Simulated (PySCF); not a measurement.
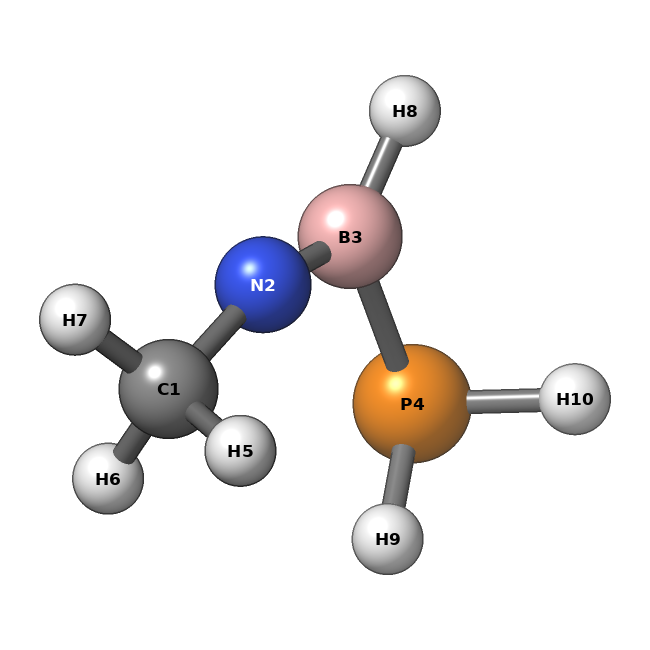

The species is neutral and a spin doublet. The computed structure is the end point of a GFN2-xTB optimisation. No frequency run is at hand to confirm it as a minimum. Level of theory: UKS B3LYP, pcH-1 on B C H N P, non-relativistic (PySCF 2.14.0).

Give the isotropic hyperfine couplings (Fermi-contact term alone) of C1, N2, B3, P4, H5, H6, H7, H8, H9, H10.

```tsv
atom	isotope	a_iso (MHz)
C1	13C	−18.0
N2	14N	35.6
B3	11B	−52.1
P4	31P	5.5
H5	1H	7.5
H6	1H	98.5
H7	1H	110.8
H8	1H	167.5
H9	1H	−8.9
H10	1H	−13.4
```

The geometry is semi-empirical. Around B, P such bond lengths and angles can be off by a tenth of an ångström or more and by several degrees, and values that hang on the shape move with them.

Run time: the PySCF run behind this (10 atoms in its input) took 22 s (wall time) on one thread of Arm Neoverse V2, with a peak memory of 0.58 GiB. The host was shared with other jobs.
